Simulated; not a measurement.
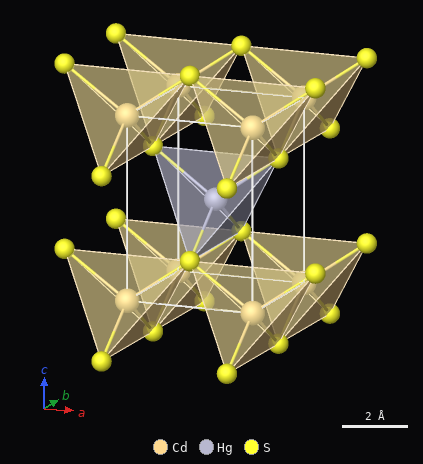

The structure above is drawn in polyhedral style and viewed slightly off an axis. The parallelepiped is the conventional unit cell. Some atoms of the next cells are drawn as well.

CdHgS2, space group P-4m2 (No. 115), a = 4.219 Å, b = 4.219 Å, c = 5.940 Å, α = 90.00°, β = 90.00°, γ = 90.00°. The cell started as a structure type filled with these elements by a generator (whether the compound takes this form wasn't checked). Earlier steps of the study may have refined or changed the cell and positions. A calculation with the program used it as input.

This one geometry was computed with an electronic-structure code (DFT, plane waves, PAW) at three levels of theory: PBE, r2SCAN and PBE with spin-orbit coupling.

Which level gives the highest pressure at this volume, and what does that say about its equilibrium volume?

Answer. Highest: PBE (0.0 GPa) and PBE with spin-orbit coupling (-0.3 GPa), which points to the largest equilibrium volume. Lowest, with the smallest volume: r2SCAN (-1.6 GPa). Levels within 0.5 GPa of each other can't be told apart.

How does the band gap change with the level of theory?

Answer. PBE with spin-orbit coupling: a gap of 0.21 eV, direct; PBE: a gap of 0.22 eV, direct; r2SCAN: a gap of 0.57 eV, direct.

Collect the results in a table.

Answer.
| level | cutoff (eV) | k-mesh of the run's cell | gap (eV) | pressure (GPa) |
| --- | --- | --- | --- | --- |
| PBE | 420 | 8×8×6 | 0.22 | 0.0 |
| r2SCAN | 500 | 8×8×6 | 0.57 | -1.6 |
| PBE with spin-orbit coupling | 420 | 8×8×6 | 0.21 | -0.3 |

Gaps are taken on the k-mesh, the band path or extra points of each run.

Wall-clock times with 4 atoms in the input: PBE single point, 1.8 min; r2SCAN single point, 3.1 min; PBE single point with spin-orbit coupling, 3.7 min. They ran on one thread of Arm Neoverse V2. Launch command: `dft run input.yaml --threads 1 --pin off --max-ram 2560MiB --backend cpu --events-out ev --progress --plain --runs-dir out`. This isn't a like-for-like benchmark. The hosts were shared, so the times are rough. The program was a development build.
